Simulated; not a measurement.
**SiH₄SO₃: molecular dynamics (part 1 of 5)**

SiH₄SO₃, computed with RKS r2SCAN/def2-SVP.

It belongs to a series of runs on one base structure; here: dynamics from the highest image of the converged band. Figures and captions count atoms from 1; the log counts them from 0 in places.

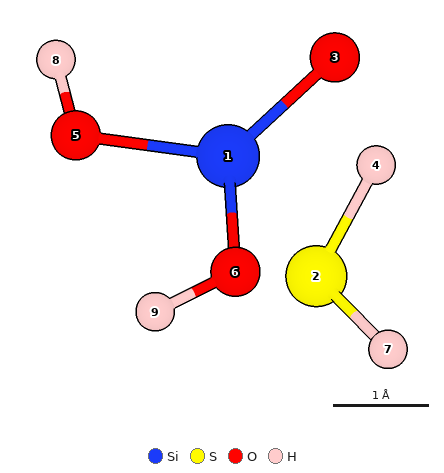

**Figure 1.** The input geometry (ball-and-stick view, seen at a tilt; atoms are numbered from 1 in the order of the input). Bond lengths as drawn: H–O 0.97 Å, H–S 1.35 to 1.40 Å and O–Si 1.55 to 1.65 Å.

**The input**
```yaml
crystal:
  periodic: [false, false, false]
  atoms:
    - { symbol: Si, position_ang: [-0.466491, -0.424766, -0.078029] }
    - { symbol: S, position_ang: [1.538194, 0.946405, 0.863263] }
    - { symbol: O, position_ang: [-0.07184, -1.536704, 0.922367] }
    - { symbol: H, position_ang: [1.282524, -0.335594, 1.359914] }
    - { symbol: O, position_ang: [-1.768527, 0.577551, 0.046909] }
    - { symbol: O, position_ang: [-0.055817, -0.422043, -1.666931] }
    - { symbol: H, position_ang: [2.322824, 0.460825, -0.125525] }
    - { symbol: H, position_ang: [-2.22343, 0.543835, 0.898461] }
    - { symbol: H, position_ang: [-0.557539, 0.190492, -2.220431] }
basis:
  gaussian: { orbitals: def2-SVP }
hamiltonian:
  xc: r2scan
md:
  timestep: 0.5
  n_steps: 200
  ensemble: nve
  temperature: 100.0
  initial_velocities: maxwell_boltzmann
  seed: 5882
```

Run on 2 threads of Intel Xeon (Sapphire Rapids), 16 GiB of memory available, shared host.

Run as:
```bash
dft run input.yaml --threads 2 --pin off --max-ram 3072MiB --backend cpu --events-out ev --progress --plain --runs-dir out
```

**Log**
```
Engine: dft, x86_64-unknown-linux-gnu
Functional definition: r2SCAN
  parameter k0 = 0.174
  parameter k1 = 0.065
  parameter a1 = 4.9479
  exchange = r2scan_x(k0 = k0, k1 = k1, a1 = a1)
  correlation = r2scan_c
1062 factors; their error is unknown
mean field evaluation 1: about -24893.0004 eV, gradient 8.8e1 eV
mean field evaluation 2: about -24753.1707 eV, gradient 2.2e2 eV
mean field evaluation 4: about -24906.3117 eV, gradient 1.8e1 eV
mean field evaluation 8: about -24906.9064 eV, gradient 3.1e-1 eV
mean field evaluation 16: about -24906.8449 eV, gradient 1.2e-3 eV
mean field -24906.84489195 eV, -915.3096673133 hartree, gradient 3.4e-5 eV, S^2 0.000000; 0 other end points of the search recorded, 0 dependent functions left out
the calculation of the forces begins
reference -24906.84490047 eV, -915.3096676263 hartree; 29, 29 occupied and 69, 69 virtual orbitals, 1062 factors
md step     0: t =     0.00 fs  T =   100.0 K  F+E_penalty+E_count = -24906.84489195 eV  E_kin = 0.090482 eV  conserved = -24906.75440995 eV  (31 SCF iters)
these checks for a lower state are left out or cut short: starts, cluster_reference, orbital_swaps, neighbouring_geometries, increment
1062 factors; their error is unknown
mean field -24906.84160235 eV, -915.3095464226 hartree, gradient 7.7e-6 eV, S^2 0.000000; 0 other end points of the search recorded, 0 dependent functions left out
the calculation of the forces begins
reference -24906.84161084 eV, -915.3095467348 hartree; 29, 29 occupied and 69, 69 virtual orbitals, 1062 factors
md step     1: t =     0.50 fs  T =    96.4 K  F+E_penalty+E_count = -24906.84160235 eV  E_kin = 0.087269 eV  conserved = -24906.75433326 eV  (32 SCF iters)
[... from here on the SCF iterations and repeated set-up lines of each step are left out, up to the last step ...]
md step     2: t =     1.00 fs  T =    87.3 K  F+E_penalty+E_count = -24906.83309409 eV  E_kin = 0.079000 eV  conserved = -24906.75409408 eV  (31 SCF iters)
md step     3: t =     1.50 fs  T =    76.6 K  F+E_penalty+E_count = -24906.82311346 eV  E_kin = 0.069302 eV  conserved = -24906.75381150 eV  (31 SCF iters)
md step     4: t =     2.00 fs  T =    68.9 K  F+E_penalty+E_count = -24906.81602364 eV  E_kin = 0.062379 eV  conserved = -24906.75364458 eV  (33 SCF iters)
md step     5: t =     2.50 fs  T =    67.1 K  F+E_penalty+E_count = -24906.81439489 eV  E_kin = 0.060710 eV  conserved = -24906.75368539 eV  (33 SCF iters)
md step     6: t =     3.00 fs  T =    70.4 K  F+E_penalty+E_count = -24906.81762472 eV  E_kin = 0.063733 eV  conserved = -24906.75389168 eV  (32 SCF iters)
md step     7: t =     3.50 fs  T =    75.6 K  F+E_penalty+E_count = -24906.82255986 eV  E_kin = 0.068435 eV  conserved = -24906.75412505 eV  (32 SCF iters)
md step     8: t =     4.00 fs  T =    78.8 K  F+E_penalty+E_count = -24906.82557404 eV  E_kin = 0.071320 eV  conserved = -24906.75425373 eV  (33 SCF iters)
md step     9: t =     4.50 fs  T =    77.8 K  F+E_penalty+E_count = -24906.82459336 eV  E_kin = 0.070365 eV  conserved = -24906.75422819 eV  (32 SCF iters)
md step    10: t =     5.00 fs  T =    72.8 K  F+E_penalty+E_count = -24906.81991216 eV  E_kin = 0.065826 eV  conserved = -24906.75408587 eV  (32 SCF iters)
md step    11: t =     5.50 fs  T =    66.0 K  F+E_penalty+E_count = -24906.81366840 eV  E_kin = 0.059759 eV  conserved = -24906.75390931 eV  (32 SCF iters)
md step    12: t =     6.00 fs  T =    60.6 K  F+E_penalty+E_count = -24906.80857578 eV  E_kin = 0.054795 eV  conserved = -24906.75378123 eV  (32 SCF iters)
md step    13: t =     6.50 fs  T =    58.4 K  F+E_penalty+E_count = -24906.80662019 eV  E_kin = 0.052865 eV  conserved = -24906.75375470 eV  (33 SCF iters)
md step    14: t =     7.00 fs  T =    60.1 K  F+E_penalty+E_count = -24906.80820447 eV  E_kin = 0.054363 eV  conserved = -24906.75384124 eV  (32 SCF iters)
md step    15: t =     7.50 fs  T =    64.1 K  F+E_penalty+E_count = -24906.81196322 eV  E_kin = 0.057955 eV  conserved = -24906.75400822 eV  (32 SCF iters)
md step    16: t =     8.00 fs  T =    67.5 K  F+E_penalty+E_count = -24906.81529484 eV  E_kin = 0.061110 eV  conserved = -24906.75418459 eV  (33 SCF iters)
md step    17: t =     8.50 fs  T =    67.7 K  F+E_penalty+E_count = -24906.81549827 eV  E_kin = 0.061217 eV  conserved = -24906.75428081 eV  (33 SCF iters)
md step    18: t =     9.00 fs  T =    62.9 K  F+E_penalty+E_count = -24906.81116988 eV  E_kin = 0.056942 eV  conserved = -24906.75422804 eV  (33 SCF iters)
md step    19: t =     9.50 fs  T =    54.4 K  F+E_penalty+E_count = -24906.80323114 eV  E_kin = 0.049204 eV  conserved = -24906.75402728 eV  (32 SCF iters)
md step    20: t =    10.00 fs  T =    45.4 K  F+E_penalty+E_count = -24906.79485080 eV  E_kin = 0.041077 eV  conserved = -24906.75377368 eV  (33 SCF iters)
md step    21: t =    10.50 fs  T =    40.2 K  F+E_penalty+E_count = -24906.78994581 eV  E_kin = 0.036329 eV  conserved = -24906.75361675 eV  (32 SCF iters)
md step    22: t =    11.00 fs  T =    41.2 K  F+E_penalty+E_count = -24906.79091478 eV  E_kin = 0.037254 eV  conserved = -24906.75366028 eV  (26 SCF iters)
md step    23: t =    11.50 fs  T =    47.7 K  F+E_penalty+E_count = -24906.79708600 eV  E_kin = 0.043204 eV  conserved = -24906.75388193 eV  (32 SCF iters)
md step    24: t =    12.00 fs  T =    56.3 K  F+E_penalty+E_count = -24906.80505458 eV  E_kin = 0.050906 eV  conserved = -24906.75414820 eV  (32 SCF iters)
md step    25: t =    12.50 fs  T =    62.3 K  F+E_penalty+E_count = -24906.81068905 eV  E_kin = 0.056377 eV  conserved = -24906.75431174 eV  (33 SCF iters)
md step    26: t =    13.00 fs  T =    63.1 K  F+E_penalty+E_count = -24906.81138379 eV  E_kin = 0.057082 eV  conserved = -24906.75430177 eV  (33 SCF iters)
md step    27: t =    13.50 fs  T =    58.6 K  F+E_penalty+E_count = -24906.80719268 eV  E_kin = 0.053047 eV  conserved = -24906.75414562 eV  (33 SCF iters)
md step    28: t =    14.00 fs  T =    51.4 K  F+E_penalty+E_count = -24906.80046760 eV  E_kin = 0.046537 eV  conserved = -24906.75393085 eV  (33 SCF iters)
md step    29: t =    14.50 fs  T =    45.1 K  F+E_penalty+E_count = -24906.79452069 eV  E_kin = 0.040765 eV  conserved = -24906.75375520 eV  (33 SCF iters)
md step    30: t =    15.00 fs  T =    42.4 K  F+E_penalty+E_count = -24906.79209129 eV  E_kin = 0.038403 eV  conserved = -24906.75368875 eV  (32 SCF iters)
md step    31: t =    15.50 fs  T =    44.7 K  F+E_penalty+E_count = -24906.79422261 eV  E_kin = 0.040466 eV  conserved = -24906.75375644 eV  (33 SCF iters)
md step    32: t =    16.00 fs  T =    50.8 K  F+E_penalty+E_count = -24906.79985806 eV  E_kin = 0.045925 eV  conserved = -24906.75393313 eV  (32 SCF iters)
md step    33: t =    16.50 fs  T =    57.6 K  F+E_penalty+E_count = -24906.80624750 eV  E_kin = 0.052099 eV  conserved = -24906.75414855 eV  (32 SCF iters)
md step    34: t =    17.00 fs  T =    61.6 K  F+E_penalty+E_count = -24906.81007214 eV  E_kin = 0.055767 eV  conserved = -24906.75430539 eV  (32 SCF iters)
md step    35: t =    17.50 fs  T =    60.4 K  F+E_penalty+E_count = -24906.80897130 eV  E_kin = 0.054655 eV  conserved = -24906.75431635 eV  (32 SCF iters)
md step    36: t =    18.00 fs  T =    53.8 K  F+E_penalty+E_count = -24906.80286733 eV  E_kin = 0.048711 eV  conserved = -24906.75415607 eV  (33 SCF iters)
md step    37: t =    18.50 fs  T =    44.7 K  F+E_penalty+E_count = -24906.79430517 eV  E_kin = 0.040409 eV  conserved = -24906.75389588 eV  (33 SCF iters)
md step    38: t =    19.00 fs  T =    37.2 K  F+E_penalty+E_count = -24906.78731020 eV  E_kin = 0.033628 eV  conserved = -24906.75368244 eV  (32 SCF iters)
md step    39: t =    19.50 fs  T =    34.8 K  F+E_penalty+E_count = -24906.78515053 eV  E_kin = 0.031504 eV  conserved = -24906.75364659 eV  (31 SCF iters)
md step    40: t =    20.00 fs  T =    38.2 K  F+E_penalty+E_count = -24906.78837647 eV  E_kin = 0.034570 eV  conserved = -24906.75380616 eV  (32 SCF iters)
md step    41: t =    20.50 fs  T =    44.8 K  F+E_penalty+E_count = -24906.79455428 eV  E_kin = 0.040502 eV  conserved = -24906.75405278 eV  (32 SCF iters)
md step    42: t =    21.00 fs  T =    50.4 K  F+E_penalty+E_count = -24906.79988413 eV  E_kin = 0.045648 eV  conserved = -24906.75423629 eV  (32 SCF iters)
md step    43: t =    21.50 fs  T =    52.2 K  F+E_penalty+E_count = -24906.80147553 eV  E_kin = 0.047210 eV  conserved = -24906.75426584 eV  (32 SCF iters)
md step    44: t =    22.00 fs  T =    49.3 K  F+E_penalty+E_count = -24906.79877552 eV  E_kin = 0.044627 eV  conserved = -24906.75414821 eV  (32 SCF iters)
md step    45: t =    22.50 fs  T =    43.7 K  F+E_penalty+E_count = -24906.79352091 eV  E_kin = 0.039561 eV  conserved = -24906.75396015 eV  (32 SCF iters)
md step    46: t =    23.00 fs  T =    38.5 K  F+E_penalty+E_count = -24906.78858717 eV  E_kin = 0.034791 eV  conserved = -24906.75379583 eV  (30 SCF iters)
md step    47: t =    23.50 fs  T =    36.2 K  F+E_penalty+E_count = -24906.78651932 eV  E_kin = 0.032793 eV  conserved = -24906.75372656 eV  (31 SCF iters)
md step    48: t =    24.00 fs  T =    38.3 K  F+E_penalty+E_count = -24906.78839308 eV  E_kin = 0.034612 eV  conserved = -24906.75378101 eV  (31 SCF iters)
md step    49: t =    24.50 fs  T =    43.6 K  F+E_penalty+E_count = -24906.79335037 eV  E_kin = 0.039410 eV  conserved = -24906.75393998 eV  (32 SCF iters)
md step    50: t =    25.00 fs  T =    49.5 K  F+E_penalty+E_count = -24906.79891025 eV  E_kin = 0.044770 eV  conserved = -24906.75414028 eV  (32 SCF iters)
md step    51: t =    25.50 fs  T =    52.7 K  F+E_penalty+E_count = -24906.80198499 eV  E_kin = 0.047695 eV  conserved = -24906.75428988 eV  (33 SCF iters)
md step    52: t =    26.00 fs  T =    50.9 K  F+E_penalty+E_count = -24906.80033223 eV  E_kin = 0.046031 eV  conserved = -24906.75430123 eV  (33 SCF iters)
md step    53: t =    26.50 fs  T =    43.9 K  F+E_penalty+E_count = -24906.79389423 eV  E_kin = 0.039754 eV  conserved = -24906.75414031 eV  (32 SCF iters)
md step    54: t =    27.00 fs  T =    34.7 K  F+E_penalty+E_count = -24906.78525778 eV  E_kin = 0.031388 eV  conserved = -24906.75386967 eV  (33 SCF iters)
md step    55: t =    27.50 fs  T =    27.6 K  F+E_penalty+E_count = -24906.77863841 eV  E_kin = 0.025003 eV  conserved = -24906.75363590 eV  (32 SCF iters)
md step    56: t =    28.00 fs  T =    26.6 K  F+E_penalty+E_count = -24906.77762909 eV  E_kin = 0.024045 eV  conserved = -24906.75358384 eV  (25 SCF iters)
md step    57: t =    28.50 fs  T =    32.4 K  F+E_penalty+E_count = -24906.78302334 eV  E_kin = 0.029274 eV  conserved = -24906.75374958 eV  (25 SCF iters)
md step    58: t =    29.00 fs  T =    42.3 K  F+E_penalty+E_count = -24906.79227861 eV  E_kin = 0.038248 eV  conserved = -24906.75403051 eV  (31 SCF iters)
md step    59: t =    29.50 fs  T =    51.7 K  F+E_penalty+E_count = -24906.80105183 eV  E_kin = 0.046788 eV  conserved = -24906.75426350 eV  (31 SCF iters)
md step    60: t =    30.00 fs  T =    56.7 K  F+E_penalty+E_count = -24906.80567156 eV  E_kin = 0.051336 eV  conserved = -24906.75433510 eV  (31 SCF iters)
md step    61: t =    30.50 fs  T =    56.0 K  F+E_penalty+E_count = -24906.80490859 eV  E_kin = 0.050673 eV  conserved = -24906.75423523 eV  (32 SCF iters)
md step    62: t =    31.00 fs  T =    51.0 K  F+E_penalty+E_count = -24906.80020262 eV  E_kin = 0.046168 eV  conserved = -24906.75403482 eV  (32 SCF iters)
md step    63: t =    31.50 fs  T =    45.1 K  F+E_penalty+E_count = -24906.79460818 eV  E_kin = 0.040775 eV  conserved = -24906.75383358 eV  (32 SCF iters)
md step    64: t =    32.00 fs  T =    41.5 K  F+E_penalty+E_count = -24906.79124484 eV  E_kin = 0.037530 eV  conserved = -24906.75371494 eV  (32 SCF iters)
md step    65: t =    32.50 fs  T =    42.3 K  F+E_penalty+E_count = -24906.79196705 eV  E_kin = 0.038245 eV  conserved = -24906.75372207 eV  (31 SCF iters)
md step    66: t =    33.00 fs  T =    47.3 K  F+E_penalty+E_count = -24906.79666643 eV  E_kin = 0.042817 eV  conserved = -24906.75384937 eV  (32 SCF iters)
md step    67: t =    33.50 fs  T =    54.5 K  F+E_penalty+E_count = -24906.80336300 eV  E_kin = 0.049319 eV  conserved = -24906.75404354 eV  (31 SCF iters)
md step    68: t =    34.00 fs  T =    60.6 K  F+E_penalty+E_count = -24906.80906267 eV  E_kin = 0.054847 eV  conserved = -24906.75421591 eV  (32 SCF iters)
md step    69: t =    34.50 fs  T =    62.9 K  F+E_penalty+E_count = -24906.81115902 eV  E_kin = 0.056886 eV  conserved = -24906.75427291 eV  (32 SCF iters)
md step    70: t =    35.00 fs  T =    60.5 K  F+E_penalty+E_count = -24906.80886995 eV  E_kin = 0.054704 eV  conserved = -24906.75416579 eV  (32 SCF iters)
md step    71: t =    35.50 fs  T =    55.3 K  F+E_penalty+E_count = -24906.80393770 eV  E_kin = 0.050001 eV  conserved = -24906.75393683 eV  (33 SCF iters)
md step    72: t =    36.00 fs  T =    51.1 K  F+E_penalty+E_count = -24906.79992299 eV  E_kin = 0.046205 eV  conserved = -24906.75371765 eV  (33 SCF iters)
md step    73: t =    36.50 fs  T =    51.4 K  F+E_penalty+E_count = -24906.80018255 eV  E_kin = 0.046530 eV  conserved = -24906.75365224 eV  (33 SCF iters)
md step    74: t =    37.00 fs  T =    57.4 K  F+E_penalty+E_count = -24906.80571172 eV  E_kin = 0.051923 eV  conserved = -24906.75378885 eV  (33 SCF iters)
md step    75: t =    37.50 fs  T =    66.7 K  F+E_penalty+E_count = -24906.81442675 eV  E_kin = 0.060386 eV  conserved = -24906.75404040 eV  (32 SCF iters)
md step    76: t =    38.00 fs  T =    75.4 K  F+E_penalty+E_count = -24906.82246438 eV  E_kin = 0.068212 eV  conserved = -24906.75425237 eV  (33 SCF iters)
md step    77: t =    38.50 fs  T =    79.8 K  F+E_penalty+E_count = -24906.82651448 eV  E_kin = 0.072203 eV  conserved = -24906.75431127 eV  (33 SCF iters)
md step    78: t =    39.00 fs  T =    78.9 K  F+E_penalty+E_count = -24906.82557659 eV  E_kin = 0.071372 eV  conserved = -24906.75420414 eV  (33 SCF iters)
md step    79: t =    39.50 fs  T =    74.3 K  F+E_penalty+E_count = -24906.82122333 eV  E_kin = 0.067223 eV  conserved = -24906.75400059 eV  (31 SCF iters)
md step    80: t =    40.00 fs  T =    69.4 K  F+E_penalty+E_count = -24906.81656423 eV  E_kin = 0.062763 eV  conserved = -24906.75380164 eV  (32 SCF iters)
md step    81: t =    40.50 fs  T =    67.4 K  F+E_penalty+E_count = -24906.81468138 eV  E_kin = 0.060989 eV  conserved = -24906.75369199 eV  (32 SCF iters)
md step    82: t =    41.00 fs  T =    70.3 K  F+E_penalty+E_count = -24906.81728206 eV  E_kin = 0.063568 eV  conserved = -24906.75371452 eV  (31 SCF iters)
md step    83: t =    41.50 fs  T =    77.5 K  F+E_penalty+E_count = -24906.82400349 eV  E_kin = 0.070142 eV  conserved = -24906.75386196 eV  (33 SCF iters)
md step    84: t =    42.00 fs  T =    86.7 K  F+E_penalty+E_count = -24906.83252590 eV  E_kin = 0.078447 eV  conserved = -24906.75407926 eV  (32 SCF iters)
md step    85: t =    42.50 fs  T =    94.1 K  F+E_penalty+E_count = -24906.83945753 eV  E_kin = 0.085181 eV  conserved = -24906.75427628 eV  (31 SCF iters)
md step    86: t =    43.00 fs  T =    96.6 K  F+E_penalty+E_count = -24906.84176975 eV  E_kin = 0.087414 eV  conserved = -24906.75435528 eV  (33 SCF iters)
md step    87: t =    43.50 fs  T =    92.9 K  F+E_penalty+E_count = -24906.83831005 eV  E_kin = 0.084052 eV  conserved = -24906.75425809 eV  (32 SCF iters)
md step    88: t =    44.00 fs  T =    84.7 K  F+E_penalty+E_count = -24906.83065901 eV  E_kin = 0.076646 eV  conserved = -24906.75401258 eV  (32 SCF iters)
md step    89: t =    44.50 fs  T =    76.1 K  F+E_penalty+E_count = -24906.82263767 eV  E_kin = 0.068895 eV  conserved = -24906.75374276 eV  (32 SCF iters)
md step    90: t =    45.00 fs  T =    71.6 K  F+E_penalty+E_count = -24906.81839531 eV  E_kin = 0.064793 eV  conserved = -24906.75360253 eV  (32 SCF iters)
md step    91: t =    45.50 fs  T =    73.4 K  F+E_penalty+E_count = -24906.82008115 eV  E_kin = 0.066411 eV  conserved = -24906.75367020 eV  (32 SCF iters)
md step    92: t =    46.00 fs  T =    80.4 K  F+E_penalty+E_count = -24906.82666736 eV  E_kin = 0.072777 eV  conserved = -24906.75389048 eV  (33 SCF iters)
md step    93: t =    46.50 fs  T =    89.1 K  F+E_penalty+E_count = -24906.83477366 eV  E_kin = 0.080655 eV  conserved = -24906.75411900 eV  (33 SCF iters)
md step    94: t =    47.00 fs  T =    95.7 K  F+E_penalty+E_count = -24906.84083577 eV  E_kin = 0.086608 eV  conserved = -24906.75422776 eV  (32 SCF iters)
md step    95: t =    47.50 fs  T =    98.3 K  F+E_penalty+E_count = -24906.84307808 eV  E_kin = 0.088902 eV  conserved = -24906.75417619 eV  (32 SCF iters)
md step    96: t =    48.00 fs  T =    97.5 K  F+E_penalty+E_count = -24906.84219528 eV  E_kin = 0.088185 eV  conserved = -24906.75401004 eV  (32 SCF iters)
md step    97: t =    48.50 fs  T =    96.0 K  F+E_penalty+E_count = -24906.84069673 eV  E_kin = 0.086879 eV  conserved = -24906.75381739 eV  (32 SCF iters)
md step    98: t =    49.00 fs  T =    97.1 K  F+E_penalty+E_count = -24906.84155978 eV  E_kin = 0.087879 eV  conserved = -24906.75368067 eV  (32 SCF iters)
md step    99: t =    49.50 fs  T =   103.1 K  F+E_penalty+E_count = -24906.84692204 eV  E_kin = 0.093273 eV  conserved = -24906.75364950 eV  (30 SCF iters)
md step   100: t =    50.00 fs  T =   114.4 K  F+E_penalty+E_count = -24906.85727784 eV  E_kin = 0.103548 eV  conserved = -24906.75372997 eV  (32 SCF iters)
md step   101: t =    50.50 fs  T =   129.9 K  F+E_penalty+E_count = -24906.87137672 eV  E_kin = 0.117492 eV  conserved = -24906.75388456 eV  (32 SCF iters)
md step   102: t =    51.00 fs  T =   146.8 K  F+E_penalty+E_count = -24906.88683526 eV  E_kin = 0.132797 eV  conserved = -24906.75403810 eV  (32 SCF iters)
md step   103: t =    51.50 fs  T =   162.7 K  F+E_penalty+E_count = -24906.90132745 eV  E_kin = 0.147226 eV  conserved = -24906.75410105 eV  (32 SCF iters)
md step   104: t =    52.00 fs  T =   176.8 K  F+E_penalty+E_count = -24906.91398504 eV  E_kin = 0.159978 eV  conserved = -24906.75400672 eV  (32 SCF iters)
md step   105: t =    52.50 fs  T =   190.8 K  F+E_penalty+E_count = -24906.92639192 eV  E_kin = 0.172633 eV  conserved = -24906.75375874 eV  (32 SCF iters)
md step   106: t =    53.00 fs  T =   208.9 K  F+E_penalty+E_count = -24906.94246997 eV  E_kin = 0.189018 eV  conserved = -24906.75345181 eV  (32 SCF iters)
md step   107: t =    53.50 fs  T =   236.3 K  F+E_penalty+E_count = -24906.96699663 eV  E_kin = 0.213768 eV  conserved = -24906.75322875 eV  (31 SCF iters)
md step   108: t =    54.00 fs  T =   276.6 K  F+E_penalty+E_count = -24907.00344634 eV  E_kin = 0.250262 eV  conserved = -24906.75318394 eV  (31 SCF iters)
md step   109: t =    54.50 fs  T =   330.8 K  F+E_penalty+E_count = -24907.05259614 eV  E_kin = 0.299305 eV  conserved = -24906.75329093 eV  (31 SCF iters)
md step   110: t =    55.00 fs  T =   397.3 K  F+E_penalty+E_count = -24907.11294345 eV  E_kin = 0.359511 eV  conserved = -24906.75343233 eV  (30 SCF iters)
md step   111: t =    55.50 fs  T =   474.1 K  F+E_penalty+E_count = -24907.18251640 eV  E_kin = 0.429005 eV  conserved = -24906.75351140 eV  (31 SCF iters)
md step   112: t =    56.00 fs  T =   560.2 K  F+E_penalty+E_count = -24907.26043132 eV  E_kin = 0.506863 eV  conserved = -24906.75356806 eV  (31 SCF iters)
```

Cost: the r2SCAN/def2-SVP dynamics run behind this (9 atoms in its input) needed 6.2 min (wall time) on 2 threads of Intel Xeon Platinum 8488C (Sapphire Rapids). The machine was shared with other jobs. The program was a development build.
